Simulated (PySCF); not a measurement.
**Atomic calculation, with input and output: Ta³⁺**

- system: Ta³⁺, configuration 1s2 2s2 2p6 3s2 3p6 3d10 4s2 4p6 4d10 4f14 5s2 5p6 5d2, multiplicity 3.
- method: unrestricted CAM-B3LYP, aug-cc-pwCVDZ-PP with ECP60, scalar-relativistic core potential (PySCF)

The input:
```python
from pyscf import gto, scf, dft, mp, cc
mol = gto.M(atom="Ta 0 0 0", charge=3, spin=2, symmetry="D2h",
            basis="aug-cc-pwCVDZ-PP",
            ecp="aug-cc-pwCVDZ-PP")
mf = dft.UKS(mol, xc="CAMB3LYP")
mf.irrep_nelec = {'Ag': (2, 1), 'B1g': (1, 0), 'B1u': (1, 1), 'B2u': (1, 1), 'B3u': (1, 1)}
mf.kernel()
```

The script is an equivalent of what the driver set up; the driver started from orbitals of its own, so the log can be shorter than this script's would be, and it computed the properties (radii, ⟨L²⟩, response) afterwards. It held the occupations shell by shell, which the script's counts by irreducible representation don't always enforce.

Log (extracts):
```
damping factor = 0
level_shift factor = 0
DIIS = <class 'pyscf.scf.diis.CDIIS'>
diis_start_cycle = 1
diis_space = 10
diis_damp = 0
SCF conv_tol = 1e-09
SCF conv_tol_grad = None
number electrons alpha = 6  beta = 4
XC functionals = CAMB3LYP
    T. Yanai, D. P. Tew, and N. C. Handy.,  Chem. Phys. Lett. 393, 51 (2004)
cycle= 1 E= -55.5298983438681  delta_E= -0.00261  |g|= 0.00951  |ddm|= 0.628
cycle= 2 E= -55.5299315045885  delta_E= -3.32e-05  |g|= 0.0018  |ddm|= 0.0828
cycle= 3 E= -55.529932366233  delta_E= -8.62e-07  |g|= 0.000273  |ddm|= 0.0201
cycle= 4 E= -55.5299323917997  delta_E= -2.56e-08  |g|= 1.15e-05  |ddm|= 0.00297
cycle= 5 E= -55.5299323918559  delta_E= -5.62e-11  |g|= 4.91e-07  |ddm|= 0.000177
converged SCF energy = -55.5299323918559  <S^2> = 2.0008942  2S+1 = 3.0005961
```

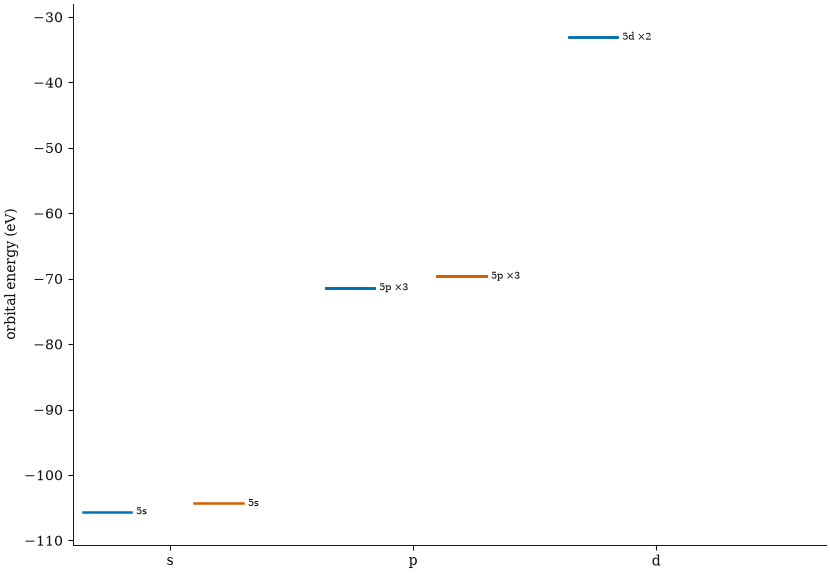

Fig. 1: Orbital energies of the mean field, from the top down to −105.6 eV, by angular momentum, α spin at the left of each column and β at the right; ×n counts the orbitals under one label. The highest filled orbital is 5d α at −33.1 eV, the lowest empty one d α at −26.3 eV.

Summary:

| quantity | value |
| --- | --- |
| outcome | converged |
| total energy (valence electrons, under a core potential) | −55.529932 hartree |
| ⟨S²⟩ | 2.001 |
| ⟨L²⟩ | 12.01 |
| static polarisability | 7.21 bohr³ |
| C₆ of the like pair | 32.6 hartree bohr⁶ |
| SCF iterations | 5 |
| hardware | 1 CPU thread, shared host |
| CPU time | 26 s (integrals apart) |
